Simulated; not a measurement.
Run report: MoS$_{2}$, Wannier-function calculation

System: MoS$_{2}$ (R-3m, 3 atoms in the cell).
Method: maximally localised Wannier functions of PBE bands, plane waves, PAW, no spin polarisation.

The structure was built on a prototype by a generator. The geometry comes from this level: r2scan-rvv10. It belongs to a series of runs on one base structure; here: anion s p.

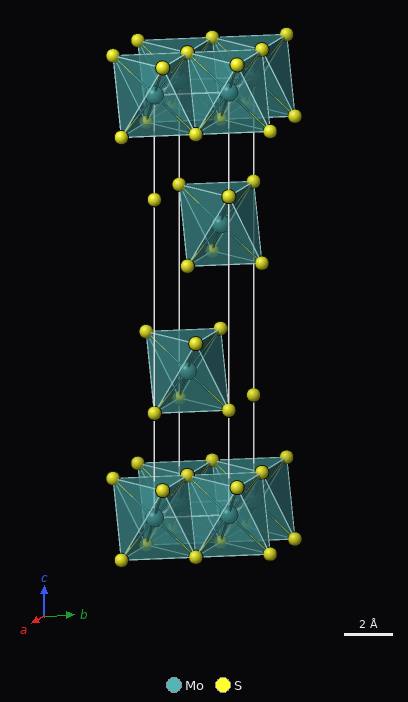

Figure 1. The structure (polyhedral view of the cell 3 times as large as that of the calculation, set on its symmetry axes, seen slightly off an axis; polyhedra are completed across the faces of the cell). An atom can appear more than once, as a periodic image.

**Input file**
```yaml
crystal:
  lattice:
    - [1.5965300421, 0.9217570496, 6.0772315024]
    - [-1.5965300421, 0.9217570496, 6.0772315024]
    - [0.0, -1.8435140992, 6.0772315024]
  atoms:
    - { symbol: Mo, position: [0.0, 0.0, 0.0] }
    - { symbol: S, position: [0.2474267352, 0.2474267352, 0.2474267352] }
    - { symbol: S, position: [0.7525732648, 0.7525732648, 0.7525732648] }
kpoints:
  mp_grid: { grid: [8, 8, 8] }
  band_path:
    path:
      - [[0.0, 0.0, 0.0], [0.5, 0.5, 0.5], [0.8179966971387, 0.1820033028613, 0.5]]
      - [[0.5, -0.1820033028613, 0.1820033028613], [0.5, 1.579666201372e-16, -1.873086216631e-17], [0.0, 0.0, 0.0], [0.3410016514307, -0.3410016514307, 1.711992309258e-17]]
      - [[0.6589983485693, 1.038962615102e-16, 0.3410016514307], [0.5, 3.321726858878e-17, 0.5], [0.0, 0.0, 0.0]]
    npoints: 10
hamiltonian:
  xc: pbe
scf:
  occupations: { method: fermi_dirac, width: 0.02 }
  n_extra_bands: 6
output:
  forces: false
  stress: false
  eigenvalues: true
  wannier:
    kmesh: [6, 6, 6]
    projections: [{ species: S, l: s, shell: 3 }, { species: S, l: p, shell: 3 }]
    minimise: true
    write_hr: true
    conv_tol: 1.0e-08
    max_iter: 3000
```

**File wannier.win**
```
! dft wannier90 interface
! projections by site (counted from 0) and shell: 1 3S, 2 3S, 1 3P, 2 3P
! states of the run's bands (counted from 1): 5-6, combinations of 7-15
! their least projectability: 0.5071
num_bands = 8
num_wann  = 8
num_iter  = 2000
conv_tol = 1e-8
conv_window = 5
guiding_centres = true
write_hr = true

begin unit_cell_cart
Ang
       1.5965300421209925       0.9217570495878805             6.0772315024
      -1.5965300421209925       0.9217570495878805             6.0772315024
                      0.0      -1.8435140991757597             6.0772315024
end unit_cell_cart

begin atoms_frac
Mo                       0.0                      0.0                      0.0
S               0.2474267352             0.2474267352             0.2474267352
S               0.7525732648             0.7525732648             0.7525732648
end atoms_frac

mp_grid = 6 6 6
```

Machine: 4 threads of Arm Neoverse V2, 24 GiB of memory available, shared host.

Launch command:
```bash
dft run input.yaml --threads 4 --pin off --max-ram 3686MiB --backend cpu --events-out ev --progress --plain --runs-dir out
```

**The program's output**
```
basis.fft_grid_basis auto: the FFT boxes are laid along the combinations [[1, 0, -1], [0, 1, -1], [0, 0, 1]] of the cell's own vectors, 3.193, 3.193 and 6.351 Å long. The dense box has 24×24×45 points. Along the cell's own vectors, as sized, it would have 45×45×45, 3.52 times as many. Of the 12 symmetry operations that the crystal satisfies within crystal.symmetry.tolerance (time reversal apart; of a slab, those that keep its plane) the dense box along the cell's own vectors carries 12, and the one as laid loses 8 of those. basis.fft_grid_basis: typed keeps the cell's own vectors: state it where this run's energies or levels are differenced outside the engine with another run's, or held beside a run that keeps those vectors.
scf.n_extra_bands = 6 over 13 filled bands (N_el = 26.0): the run solves 19 bands
Engine: dft, aarch64-unknown-linux-gnu
Pseudopotentials: kind: paw
Pseudopotential: Mo, paw, valence charge 14, recommended cutoff 420 eV (normal), Mo.paw
Pseudopotential: S, paw, valence charge 6, recommended cutoff 420 eV (normal), S.paw
Functional definition: PBE
  parameter kappa = 0.804
  parameter beta = 0.06672455060314922
  exchange = pbe_x(kappa = kappa, mu = beta*pi^2/3)
  correlation = pbe_c(beta = beta)
Crystal: 3 atoms, lattice volume = 53.660 Å³
Basis set: ecut = 420 eV, 1059 PW (Γ), FFT grids on a1−a3, a2−a3, a3
Bands: 19, of which v1, the nominal top of the filled ones, is band 13 counted from 1 (12 counted from 0)
Symmetry: 12 space group operations
Space group: R-3m (ITA 166), of the structure as read, at distance tolerance 3.8e-5 Å
k-points: 65 of 512
Non-local potential: Mo, projectors of the file, l = 0: 3, l = 1: 2, l = 2: 2, l = 3: 1
Non-local potential: S, projectors of the file, l = 0: 2, l = 1: 2, l = 2: 2
PAW form: soft (Blöchl's): semilocal exchange-correlation on the pseudo side does not see the compensation charge
PAW one-centre angular grid: Mo, 590 points (default); XC on 64 Gauss nodes
PAW one-centre angular grid: S, 110 points (default); XC on 64 Gauss nodes
Initial density: superposition of atomic densities (neutral atoms: chi_scale 0, normalization atom), corrected by the library's trained network
Initial wavefunctions: pseudopotential atomic-orbital guess
Functional: x = pbe(κ = 0.804, μ = 0.2195149727645171), c = pbe(β = 0.06672455060314922)
SCF iter   1: F=—  HF=-6761.948845 eV  |F-HF|=—  |Δ(HF+E_count)|=         —  Δρ=5.59e-3  dr2=2.65e-2  ethr=1.77e-3  ⟨swp⟩=6.2  Hψ=6948  notcnv=0
preconditioner: auto → none  [insulator: Δε(μ)=0.052 eV  Ē_g=9.578 eV  σ=0.020 eV  W_gap=0.57  n_scr=16 (ndim 8)  ℏωp=21.5 eV  f_vac=0.009  D(μ)=1.29/eV (n_scr^D=4)  ε∞_Penn≈6.0]
SCF iter   2: F=—  HF=-6761.945431 eV  |F-HF|=—  |Δ(HF+E_count)|=   3.41e-3  Δρ=2.06e-3  dr2=1.49e-3  ethr=1.02e-4  ⟨swp⟩=2.2  Hψ=2093  notcnv=0  defer=85
SCF iter   3: F=—  HF=-6761.945499 eV  |F-HF|=—  |Δ(HF+E_count)|=   6.82e-5  Δρ=8.67e-4  dr2=3.90e-4  ethr=5.75e-6  ⟨swp⟩=2.0  Hψ=1792  notcnv=0  defer=85
SCF iter   4: F=—  HF=-6761.945604 eV  |F-HF|=—  |Δ(HF+E_count)|=   1.05e-4  Δρ=2.29e-4  dr2=1.37e-5  ethr=1.50e-6  ⟨swp⟩=1.9  Hψ=1491  notcnv=0  defer=85
SCF iter   5: F=—  HF=-6761.945623 eV  |F-HF|=—  |Δ(HF+E_count)|=   1.85e-5  Δρ=1.95e-5  dr2=1.89e-7  ethr=5.25e-8  ⟨swp⟩=2.0  Hψ=1683  notcnv=0  defer=85
SCF iter   6: F=-6761.945623 eV  HF=-6761.945623 eV  |F-HF|=1.44e-8  |Δ(HF+E_count)|=   1.33e-7  Δρ=3.67e-6  dr2=1.86e-8  ethr=3.85e-10  ⟨swp⟩=6.7  Hψ=4147  notcnv=0
SCF 1 converged in 6 iterations: F = -6761.945623 eV  dr2 = 1.86e-8
  greatest PAW one-centre occupation: 0.998 electrons in one spin orbital (limit 2), on the Mo atom at site 0 (counted from 0), in its partial waves of l = 0
```

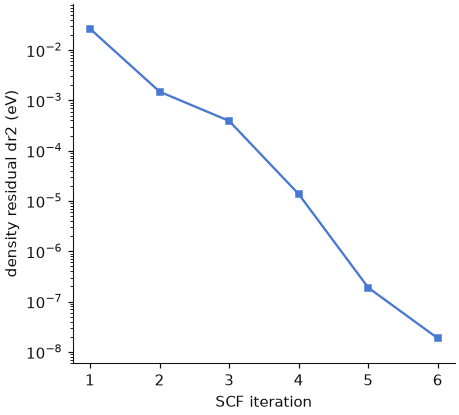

Figure 2. Convergence of the self-consistent field: density residual dr2 against the SCF iteration. The residual falls at every step.

```
NSCF: frozen V_eff on 73 k-points
NSCF: frozen V_eff on 35 k-points
WARN: eigensolver did not converge in 2 slots of this pass, the one above among them; of largest residual over every band (k=21): 1 band(s) unlocked (lowest unlocked band 18, counted from 0; max residual 5.08e-6 eV among the unlocked bands, 5.08e-6 eV over every band); of lowest unlocked band (k=5): band 18
the Wannier pass solved 35 of the 216 points of its mesh, and has the states at the others by symmetry: states obtained by the crystal's operations at points that were solved too leave a residual of 2.66e-13 eV (read by the count's bands and the next), within 8.33e-6 eV
NSCF: frozen V_eff on 35 k-points
the Wannier pass solved 35 of the 216 points of its mesh, and has the states at the others by symmetry: states obtained by the crystal's operations at points that were solved too leave a residual of 2.46e-13 eV (read by the count's bands and the next), within 8.33e-6 eV
SCF converged after 6 iterations
Free energy (F): -6761.945623 eV
Harris-Foulkes:  -6761.945623 eV  (|F-HF|=1.44e-8)
Internal energy: -6761.943787 eV  (E = F + TS)
E sigma→0 (E₀):  -6761.944705 eV
Entropy (-TS):   -0.001836 eV (-0.612 meV/atom)
Fermi energy:    11.058281 eV
--- Per-component energies (eV) ---
  E_band       = -155.963174
  E_kinetic    = 655.298064
  E_local      = -1900.398109  (includes V_loc(G=0)·N_el)
  E_nonlocal   = 199.495379
  E_hartree    = 723.688698
  E_xc         = -377.994606
  E_vxc        = -404.341634  (∫ρ·V_xc dr)
  E_paw        = -4401.572200  (= ΣΔE_a)
  E_vpaw       = -153.398875  (= ΣTr[D̂ρ^β])
  E_aug_tail   = 0.000046  (compensation charges beyond the density's cutoff)
  E_ewald      = -1660.461057
  E_smearing   = -0.001836  (= −TS)
  E_closure    = -0.000000  (closes the sum)
  Σ components = -6761.945623   (vs F -6761.945623, Δ=0.00e0)
--- Band table (eV; the first three rows and the last of 65) ---
  k-point 0: bands = ["-50.7133", "-24.7621", "-24.6914", "-24.6914", "-3.9491", "-2.3639", "4.1222", "7.1248", "7.1248", "9.4736", "9.8053", "10.1345", "10.1345", "10.8636", "10.8636", "14.2315", "14.2315", "17.1656", "17.6377"]
  k-point 1: bands = ["-50.7081", "-24.7518", "-24.7448", "-24.7036", "-3.7058", "-2.3167", "4.4390", "6.6279", "7.2425", "8.8723", "9.4869", "9.5315", "9.9713", "11.1271", "11.5030", "13.7341", "14.1014", "18.1442", "18.4053"]
  k-point 2: bands = ["-50.6954", "-24.8727", "-24.7331", "-24.7259", "-3.0712", "-2.1676", "5.0886", "6.1540", "6.8795", "7.3041", "9.0357", "9.1298", "9.5421", "11.6694", "11.9357", "13.9684", "14.0603", "18.1528", "18.8032"]
  k-point 64: bands = ["-50.7133", "-24.7623", "-24.6914", "-24.6914", "-3.6253", "-2.8645", "5.2583", "7.1352", "7.1486", "7.1486", "10.1486", "10.1486", "10.7291", "10.7291", "10.9921", "14.3747", "14.3747", "17.2408", "18.8931"]
Wannier search: line search 1 of at most 3000: gauge-dependent spread (as the search counts it) 3.8265923 Å², largest recent change 8.4e-1 Å² and fall left 5.3e-2 Å² against conv_tol 1.0e-8 Å², 0 stops escaped
```

**File wannier.spreads.toml**
```
omega_i_ang2 = 12.190906216930614
omega_d_ang2 = 0.02993290204012014
omega_od_ang2 = 1.8699291335768247
omega_total_ang2 = 14.090768252547559
least_projectability = 0.5070964955787185
b_vectors_match_mmn = true
n_iter = 27
converged = true
rejected_fitted_steps = 0

[[wannier]]
r = [-0.00000004710182723539902, 0.000000015687552248661127, 14.061962132791237]
spread = 1.6596074208062532

[[wannier]]
r = [-0.00000002525416676633664, 0.000000019014592017124615, 4.169732423261288]
spread = 1.6596076253926135

[[wannier]]
r = [0.00000001524190551246746, -0.5636104141041484, 4.997257288462504]
spread = 1.795258814816247

[[wannier]]
r = [0.48810093197970733, 0.2818052041933496, 4.997257289469733]
spread = 1.7952588292326972

[[wannier]]
r = [-0.488100921339488, 0.2818051907241699, 4.997257325063441]
spread = 1.7952588491487553

[[wannier]]
r = [0.48810092119408816, -0.28180520295588524, 13.234437225612107]
spread = 1.7952588585014553

[[wannier]]
r = [0.000000018126258162724035, 0.5636103692374781, 13.234437178553984]
spread = 1.795258924879903

[[wannier]]
r = [-0.48810088955710074, -0.2818051813309005, 13.234437163781116]
spread = 1.7952589297672432

[[curvature_check]]
after_line_search = 14
omega_tilde_before_ang2 = 2.4963521829620987
krylov_steps = 43
lowest_ritz_value_ang2 = -1.230988605481925
residual_ang2 = 1.4860741299892936e-18
settled = true
first_negative_step = 3
curvature_along_ang2 = -1.2224672001583572
angle_rad = 0.7291884352942737
omega_tilde_after_ang2 = 2.2195039371787257
outcome = "escaped"

[[curvature_check]]
after_line_search = 27
omega_tilde_before_ang2 = 1.8998620356169449
krylov_steps = 27
lowest_ritz_value_ang2 = 0.7321755032220376
residual_ang2 = 2.908252904034277e-9
settled = true
outcome = "no-negative-curvature"
```

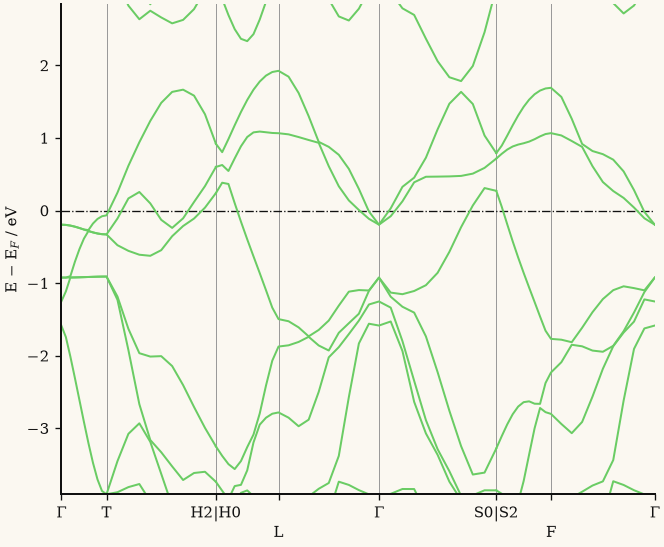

Figure 3. Band structure along Γ–T–H2|H0–L–Γ–S0|S2–F–Γ, with energies from the Fermi level. Bands cross the Fermi level: a metal at this level of theory.

**Results in brief**

- outcome: converged
- space group (tolerance 0.01 Å): R-3m (166)
- electrons treated: 26
- free energy: −6761.9456 eV
- total spread of the Wannier functions: 14.091 Å²
- Fermi energy: 11.058 eV
- band gap: none (metallic)
- wall time: 2.8 s (CPU time 10 s)
- peak memory: 0.4 GiB

**Notes**

Warnings of the run: the eigensolver left some states unconverged.
